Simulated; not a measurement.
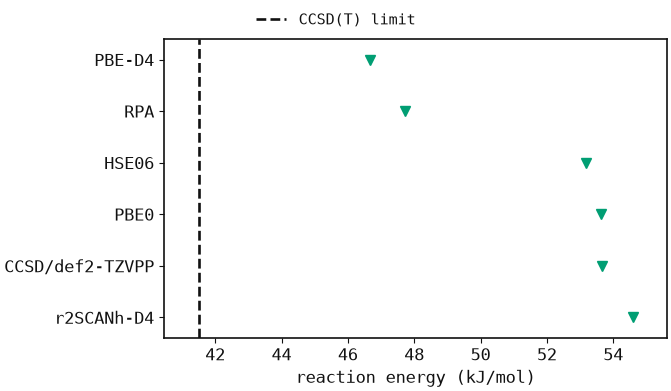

Electronic reaction energy of C₂H₄BClF₂ (CC(Cl)B(F)F) + HI (I) → C₂H₄ClI (CC(Cl)I) + BHF₂ (FBF) (SMILES in brackets) at several levels (functionals in def2-TZVPP unless a basis is named), isolated molecules at PBE0-D4 triple-zeta geometries, minima by their frequencies, no zero-point or thermal terms. The line is frozen-core CCSD(T) at the basis limit (MP2 extrapolated from triple and quadruple zeta, plus CCSD(T) less MP2 in a smaller set). RPA holds a correlation term that converges slowly with the basis, so part of the distance to the limit is basis error. No dispersion term is added to HSE06 and PBE0. The distance of CCSD/def2-TZVPP to the limit includes basis error. Core potentials past Kr. The limit lies 8.3 kJ/mol from CCSD(T)/def2-TZVPP, so the line itself is uncertain by a part of that.

What do zero-point energy and temperature add?

Zero-point change 6.6 kJ/mol; at 298.15 K and 1 bar the CCSD(T) limit plus thermal terms gives an enthalpy of reaction of 45.6 and a free energy of 42.3 kJ/mol (harmonic PBE0-D4 modes, ideal gas).

Give the values.

```
          level  kJ/mol  less CCSD(T) limit
         PBE-D4    46.7                 5.2
            RPA    47.7                 6.2
          HSE06    53.2                11.7
           PBE0    53.6                12.1
CCSD/def2-TZVPP    53.6                12.1
     r2SCANh-D4    54.6                13.1
  CCSD(T) limit    41.5                 0.0
```

Note: outer-core shells are correlated without core-valence functions, which makes the correlated values less sure; spin-orbit coupling is left out, and with I it can shift these values; one conformer of each flexible molecule.
